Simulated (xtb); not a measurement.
**C2H6OSSi (SMILES [SiH3]C1(S)CO1) at GFN2-xTB**

What is the adiabatic ionisation energy of C2H6OSSi at GFN2-xTB? 

The calculation is run with xtb 6.7.1.

2 further runs of the same task are left out: 2 set aside as unsound or not needed.

### Step 1. The molecule

C2H6OSSi: 11 atoms, total charge 0, spin state singlet. SMILES: `[SiH3]C1(S)CO1`. Geometry: a rough force-field guess. This is one conformer, not always the lowest. The run starts from this shape.

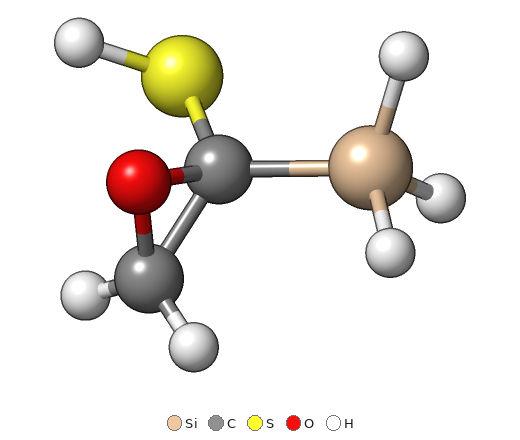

The structure, seen from a chosen angle (silicon light orange, carbon grey, sulfur yellow, oxygen red, hydrogen white).

### Step 2. A structure relaxation at GFN2-xTB

mol.sdf reads:

```

     RDKit          3D

 11 11  0  0  0  0  0  0  0  0999 V2000
   -1.2227   -1.0017   -0.1373 Si  0  0  0  0  0  4  0  0  0  0  0  0
    0.2274    0.0859    0.3017 C   0  0  1  0  0  0  0  0  0  0  0  0
    1.0607   -0.3887    1.7162 S   0  0  0  0  0  0  0  0  0  0  0  0
    1.0055    0.8438   -0.8124 C   0  0  0  0  0  0  0  0  0  0  0  0
    0.0951    1.5012    0.1211 O   0  0  0  0  0  0  0  0  0  0  0  0
   -2.2967   -0.9303    0.9270 H   0  0  0  0  0  0  0  0  0  0  0  0
   -1.8778   -0.4477   -1.3927 H   0  0  0  0  0  0  0  0  0  0  0  0
   -0.8367   -2.3495   -0.4173 H   0  0  0  0  0  0  0  0  0  0  0  0
    1.3475    0.8597    2.2388 H   0  0  0  0  0  0  0  0  0  0  0  0
    2.0022    1.0045   -0.7169 H   0  0  0  0  0  0  0  0  0  0  0  0
    0.5609    0.7659   -1.8078 H   0  0  0  0  0  0  0  0  0  0  0  0
  2  1  1  0
  2  3  1  1
  4  2  1  0
  5  4  1  0
  5  2  1  0
  6  1  1  0
  7  1  1  0
  8  1  1  0
  9  3  1  0
 10  4  1  0
 11  4  1  0
M  END
$$$$
```

The run is started by

```sh
xtb mol.sdf -u 0 --gfn 2 --json --opt | tee run.log
```

Standard output:

```text
* xtb version 6.7.1
[...]
          :  # basis functions                  38          :
[...]
          :  # electrons                        30          :
[...]
          :  Hamiltonian                  GFN2-xTB          :
[...]
          :  net charge                          0          :
          :  unpaired electrons                  0          :
[...]
   *** convergence criteria satisfied after 13 iterations ***
[...]
   *** GEOMETRY OPTIMIZATION CONVERGED AFTER 8 ITERATIONS ***
[...]
   *** convergence criteria satisfied after 3 iterations ***
[...]
         ::                     SUMMARY                     ::
         :::::::::::::::::::::::::::::::::::::::::::::::::::::
         :: total energy             -16.344713569804 Eh    ::
         :: gradient norm              0.000721248405 Eh/a0 ::
         :: HOMO-LUMO gap              4.057689108995 eV    ::
         ::.................................................::
         :: SCC energy               -16.473299438388 Eh    ::
         :: -> isotropic ES            0.036200987496 Eh    ::
         :: -> anisotropic ES          0.000332477647 Eh    ::
         :: -> anisotropic XC          0.001345780476 Eh    ::
         :: -> dispersion             -0.007550700470 Eh    ::
         :: repulsion energy           0.128585868584 Eh    ::
         :: add. restraining           0.000000000000 Eh    ::
         :: total charge              -0.000000000000 e     ::
         :::::::::::::::::::::::::::::::::::::::::::::::::::::
[...]
        15        2.0000           -0.3745263             -10.1914 (HOMO)
        16                         -0.2254090              -6.1337 (LUMO)
[...]
     #   Z          covCN         q      C6AA      α(0)
     1  14 Si       3.695     0.455    98.311    18.991
     2   6 C        3.673     0.061    19.790     6.376
     3  16 S        1.974    -0.306   154.342    20.910
     4   6 C        3.705     0.073    19.509     6.314
     5   8 O        1.709    -0.335    19.612     5.979
     6   1 H        0.920    -0.056     4.234     3.218
     7   1 H        0.919    -0.072     4.662     3.377
     8   1 H        0.919    -0.068     4.568     3.343
     9   1 H        0.923     0.178     1.218     1.726
    10   1 H        0.925     0.042     2.420     2.433
    11   1 H        0.925     0.028     2.612     2.528
[...]
molecular dipole:
                 x           y           z       tot (Debye)
 q only:       -0.393      -0.553      -0.582
   full:       -0.200      -0.043      -0.667       1.773
molecular quadrupole (traceless):
[...]
          | TOTAL ENERGY              -16.344713569804 Eh   |
          | GRADIENT NORM               0.000721248405 Eh/α |
          | HOMO-LUMO GAP               4.057689108995 eV   |
           -------------------------------------------------
[...]
```

Standard error:

```text
normal termination of xtb
```

Run time: 0.12 s. Hardware: 1 thread of Intel Xeon Platinum 8259CL at 2.50GHz (Skylake/Cascade Lake), shared host.

Steps, from the record of the run:

| step | energy from the first frame kept (eV) |
| --- | --- |
| 0 | 0.0000 |
| 1 | -0.4176 |
| 2 | -0.5291 |
| 3 | -0.5413 |
| 4 | -0.5457 |
| 5 | -0.5466 |
| 6 | -0.5468 |
| 7 | -0.5470 |

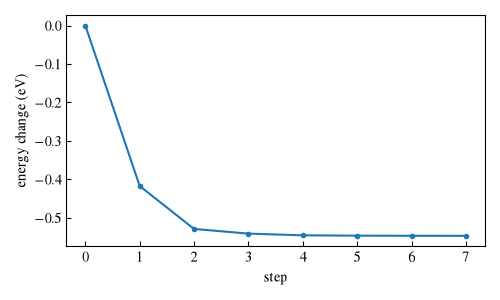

Energy along the run.

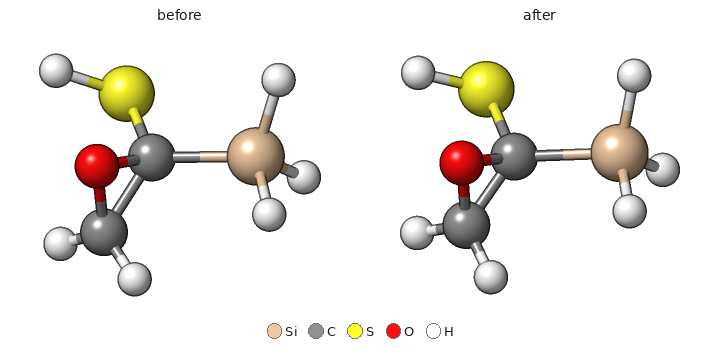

Before and after, at one scale.

After the run. Bond lengths: Si1–C2 1.901 Å, C2–S3 1.827 Å, C2–C4 1.465 Å, C2–O5 1.393 Å, C4–O5 1.400 Å, Si1–H6 1.459 Å, Si1–H7 1.461 Å, Si1–H8 1.461 Å, S3–H9 1.331 Å, C4–H10 1.084 Å, C4–H11 1.084 Å. Some angles: Si1–C2–S3 114.8°, Si1–C2–C4 123.4°, Si1–C2–O5 116.3°, S3–C2–C4 116.8°, S3–C2–O5 114.6°, C4–C2–O5 58.6°, C2–C4–O5 58.1°, C2–O5–C4 63.3°, C2–Si1–H6 106.8°, C2–Si1–H7 105.9°.

### Step 3. The doublet cation: a geometry optimisation at GFN2-xTB

xcontrol reads:

```
$opt
   hlow=0.001
   engine=rf
$end
```

mol.json reads:

```json
{"schema_name": "qcschema_molecule", "schema_version": 2, "symbols": ["Si", "C", "S", "C", "O", "H", "H", "H", "H", "H", "H"], "geometry": [-2.48697407, -1.8823184, -0.33442483, 0.37152016, 0.15170721, 0.44109987, 2.09315514, -0.79285349, 3.2816417, 1.78974072, 1.57554026, -1.4627992, 0.06360818, 2.75149793, 0.16081569, -4.22161037, -1.66581248, 1.7967516, -3.54892456, -0.84013444, -2.65929819, -1.53502453, -4.45351756, -0.66353953, 2.60287097, 1.55293913, 4.03388497, 3.76238802, 2.01219927, -1.12406579, 1.23280063, 1.48318934, -3.43153477], "molecular_charge": 1, "molecular_multiplicity": 2}
```

The run is started by

```sh
xtb mol.json -I xcontrol --opt loose > out.txt 2> xtb.err
```

Standard output (excerpt; [...] marks lines left out):

```text
* xtb version 6.7.1
[...]
          :  # basis functions                  38          :
[...]
          :  # electrons                        29          :
[...]
          :  Hamiltonian                  GFN2-xTB          :
[...]
          :  net charge                          1          :
          :  unpaired electrons                  0          :
[...]
   *** convergence criteria satisfied after 16 iterations ***
[...]
   *** GEOMETRY OPTIMIZATION CONVERGED AFTER 11 ITERATIONS ***
[...]
   *** convergence criteria satisfied after 3 iterations ***
[...]
         ::                     SUMMARY                     ::
         :::::::::::::::::::::::::::::::::::::::::::::::::::::
         :: total energy             -15.862097095293 Eh    ::
         :: gradient norm              0.002022767832 Eh/a0 ::
         :: HOMO-LUMO gap              4.267058033287 eV    ::
         ::.................................................::
         :: SCC energy               -15.988398086778 Eh    ::
         :: -> isotropic ES            0.120788369037 Eh    ::
         :: -> anisotropic ES         -0.002456553806 Eh    ::
         :: -> anisotropic XC         -0.004510483095 Eh    ::
         :: -> dispersion             -0.006536965597 Eh    ::
         :: repulsion energy           0.126300991485 Eh    ::
         :: add. restraining           0.000000000000 Eh    ::
         :: total charge               1.000000000000 e     ::
         :::::::::::::::::::::::::::::::::::::::::::::::::::::
[...]
        15        1.0000           -0.5773450             -15.7104 (HOMO)
        16                         -0.4205335             -11.4433 (LUMO)
[...]
molecular dipole:
                 x           y           z       tot (Debye)
 q only:       -0.239      -1.070       0.594
   full:       -0.193      -0.715       0.641       2.490
molecular quadrupole (traceless):
[...]
          | TOTAL ENERGY              -15.862097095293 Eh   |
          | GRADIENT NORM               0.002022767832 Eh/α |
          | HOMO-LUMO GAP               4.267058033287 eV   |
           -------------------------------------------------
[...]
```

Standard error:

```text
normal termination of xtb
```

It took 0.15 s on 1 thread of Intel Xeon Platinum 8259CL at 2.50GHz (Skylake/Cascade Lake), shared host.

The path in brief:

| step | energy from the first frame kept (eV) |
| --- | --- |
| 0 | 0.0000 |
| 1 | -0.1483 |
| 2 | -0.2036 |
| 3 | -0.2292 |
| 4 | -0.2394 |
| 5 | -0.2485 |
| 6 | -0.2541 |
| 7 | -0.2608 |
| 8 | -0.2686 |
| 9 | -0.2723 |
| 10 | -0.2736 |

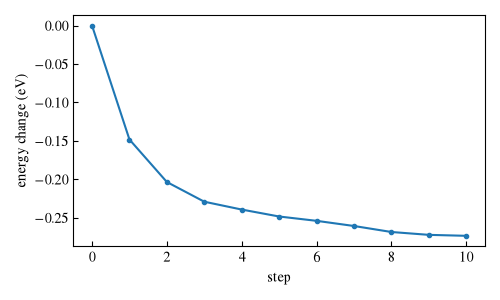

Energy along the run.

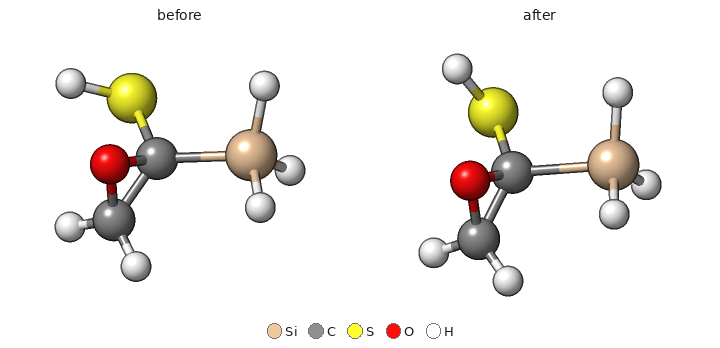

Before and after, at one scale.

After the run. Bond lengths: Si1–C2 2.048 Å, C2–S3 1.763 Å, C2–C4 1.466 Å, C2–O5 1.352 Å, C4–O5 1.414 Å, Si1–H6 1.459 Å, Si1–H7 1.459 Å, Si1–H8 1.460 Å, S3–H9 1.345 Å, C4–H10 1.084 Å, C4–H11 1.083 Å. Some angles: Si1–C2–S3 110.7°, Si1–C2–C4 116.7°, Si1–C2–O5 112.0°, S3–C2–C4 126.8°, S3–C2–O5 121.1°, C4–C2–O5 60.1°, C2–C4–O5 56.0°, C2–O5–C4 63.9°, C2–Si1–H6 101.3°, C2–Si1–H7 99.8°.

### Step 4. Summary of results

Level: GFN2-xTB.

```
                                                               quantity          value
                               run 1, GFN2-xTB: total energy at the end   -16.34471 Eh
                                         run 1, GFN2-xTB: dipole moment         1.77 D
                                           run 1, GFN2-xTB: HOMO energy      -10.19 eV
                                           run 1, GFN2-xTB: LUMO energy       -6.13 eV
                                         run 1, GFN2-xTB: HOMO–LUMO gap        4.06 eV
                                     run 1, GFN2-xTB: dispersion energy  -19.82 kJ/mol
                        run 1, GFN2-xTB: mean polarisability (D4 model)     75.2 bohr³
                                doublet cation: total energy at the end   -15.86210 Eh
                            doublet cation: HOMO energy (partly filled)      -15.71 eV
                                            doublet cation: LUMO energy      -11.44 eV
                                      doublet cation: dispersion energy  -17.16 kJ/mol
                         doublet cation: mean polarisability (D4 model)     70.6 bohr³
adiabatic ionisation energy (to the doublet cation, no zero-point term)      13.133 eV
```

In words: No empirical shift is applied, and without it xTB methods put this difference several eV too high. The adiabatic ionisation energy (to the doublet cation, no zero-point term) is 13.13 eV (1267 kJ/mol). The optimisation (run 1, GFN2-xTB) took 8 steps and changed the energy by -0.547 eV. The optimisation (doublet cation) took 11 steps and changed the energy by -0.274 eV.
